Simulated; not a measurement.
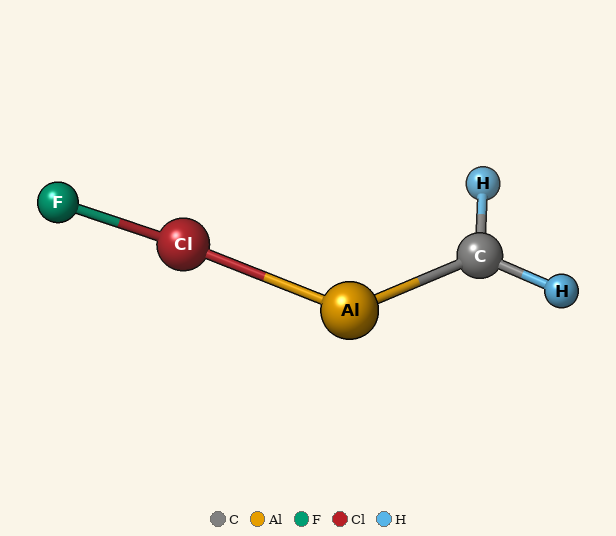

The structure as it stands in the input.

Input:

```yaml
crystal:
  periodic: [false, false, false]
  atoms:
    - {symbol: C, position_ang: [-0.181243, 1.083873, 0.015727]}
    - {symbol: Al, position_ang: [0.214192, -0.684094, 0.069003]}
    - {symbol: F, position_ang: [-1.573950, -3.694728, -1.189056]}
    - {symbol: Cl, position_ang: [-0.842897, -2.261525, -0.999601]}
    - {symbol: H, position_ang: [0.372108, 1.842963, 0.566484]}
    - {symbol: H, position_ang: [-1.002764, 1.482826, -0.576895]}
basis:
  gaussian: {orbitals: def2-SVPD}
total_charge: -1
hamiltonian: {xc: pbe, dispersion: d4}
relax: {f_tol: 0.03, max_steps: 250}
```

Command:

```sh
dft run in.yaml --threads 2 --pin off --events-out ev --progress --plain --max-ram 4352MiB
```

What the program printed (its end):

```
987 factors; their error is unknown
mean field -22885.21635992 eV, -841.0161890702 hartree, gradient 1.5e-5 eV, S^2 0.000000; 3 other end points of the search recorded, 0 dependent functions left out
the calculation of the forces begins
reference -22885.21640761 eV, -841.0161908230 hartree; 24, 24 occupied and 86, 86 virtual orbitals, 987 factors
Total energy: -22885.33684146 eV, -841.0206166852 hartree
Atom 0 at    -0.084245     1.380078    -0.116634 Å, force    -0.007985     0.002251    -0.002090 eV/Å
Atom 1 at    -0.551611    -0.397756    -0.093355 Å, force     0.002578     0.000488    -0.000635 eV/Å
Atom 2 at    -1.398126    -4.636388    -1.574540 Å, force     0.002190     0.003762     0.000527 eV/Å
Atom 3 at    -0.954662    -2.394033    -0.707930 Å, force    -0.003648    -0.002867     0.000684 eV/Å
Atom 4 at     0.860443     1.682582     0.375754 Å, force     0.003265    -0.000302     0.001870 eV/Å
Atom 5 at    -0.886353     2.134832     0.002367 Å, force     0.003599    -0.003332    -0.000355 eV/Å
Dipole moment:     0.247133     1.371576     0.635831 e Å
```

A run of the calculation behind this (6 atoms in its input) took 32 s (wall time) on 2 threads of Arm Neoverse V2. The host was shared, and the program was a development build.
